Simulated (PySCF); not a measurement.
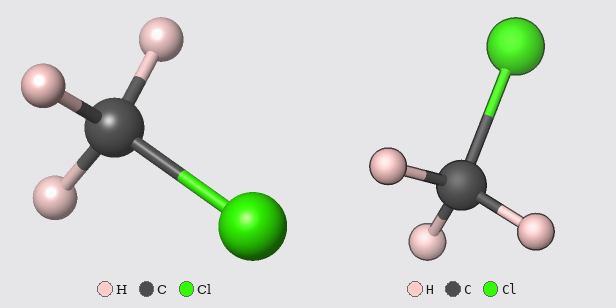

Two views of one molecule.

The computed structure is the end point of a PBE0-D3(BJ)/def2-SVP optimisation. No frequency run is at hand to confirm it as a minimum.

Describe the molecule.

It has 5 atoms: 1 carbon, 3 hydrogen and 1 chlorine (CH₃Cl). The point group is C3v. Coordination: 1 C tetrahedral.

The B3LYP/pcJ-1 indirect spin-spin coupling run behind this (5 atoms in its input) needed 2.6 s on one thread of Arm Neoverse V1, with a peak memory of 0.33 GiB. The host was shared, so the time is rough.
